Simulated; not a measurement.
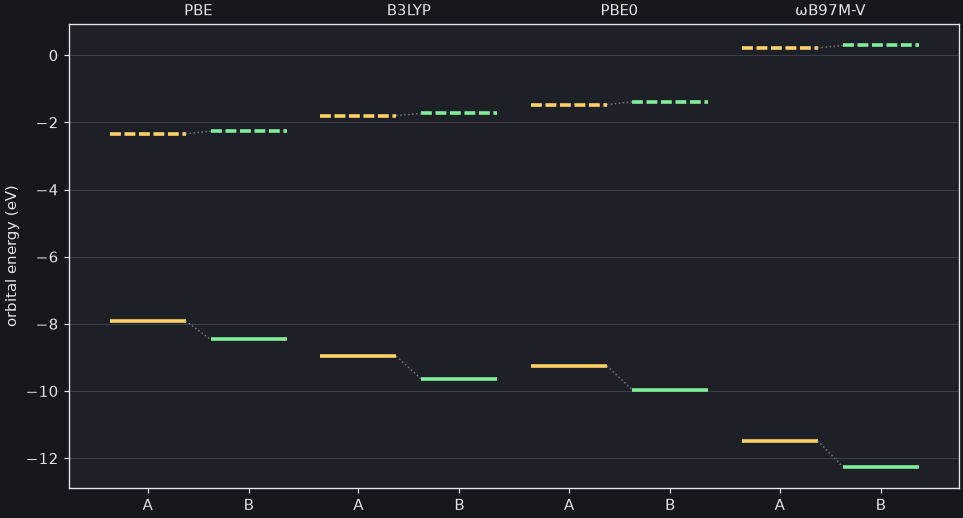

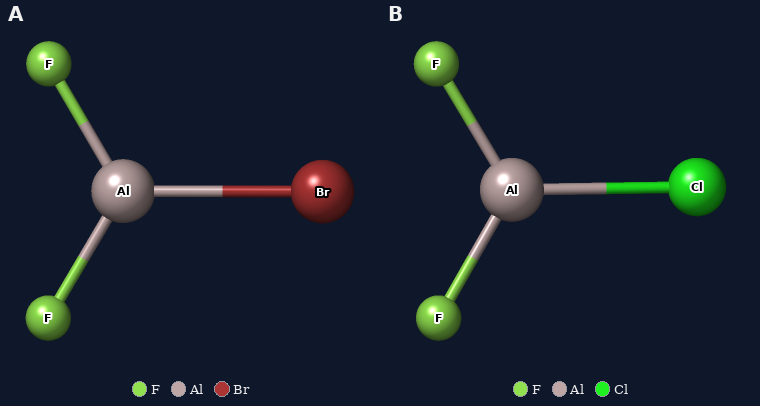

One change: A, AlBrF₂ (SMILES [F][Al]([F])[Br]), becomes B, AlClF₂ (SMILES [F][Al]([F])[Cl]). Br on Al is replaced by Cl. HOMO (solid) and LUMO (dashed) computed in def2-TZVPP at PBE0-D4/def2-TZVP geometries, both minima by their frequencies, gas phase. Empty levels above zero depend strongly on the basis.

### What does the change do to HOMO and LUMO?

PBE: the HOMO falls by 0.56 eV, the LUMO rises by 0.07 eV, and the separation goes from 5.57 to 6.20 eV. B3LYP: the HOMO falls by 0.69 eV, the LUMO rises by 0.07 eV, and the separation goes from 7.16 to 7.92 eV. PBE0: the HOMO falls by 0.71 eV, the LUMO rises by 0.08 eV, and the separation goes from 7.78 to 8.57 eV. ωB97M-V: the HOMO falls by 0.77 eV, the LUMO rises by 0.07 eV, and the separation goes from 11.69 to 12.54 eV.

### Do the functionals agree on the effect?

They agree on the direction for both levels; the HOMO shift lies between −0.77 and −0.56 eV and the LUMO shift between 0.07 and 0.08 eV, while the separations themselves differ by up to 6.3 eV between functionals.
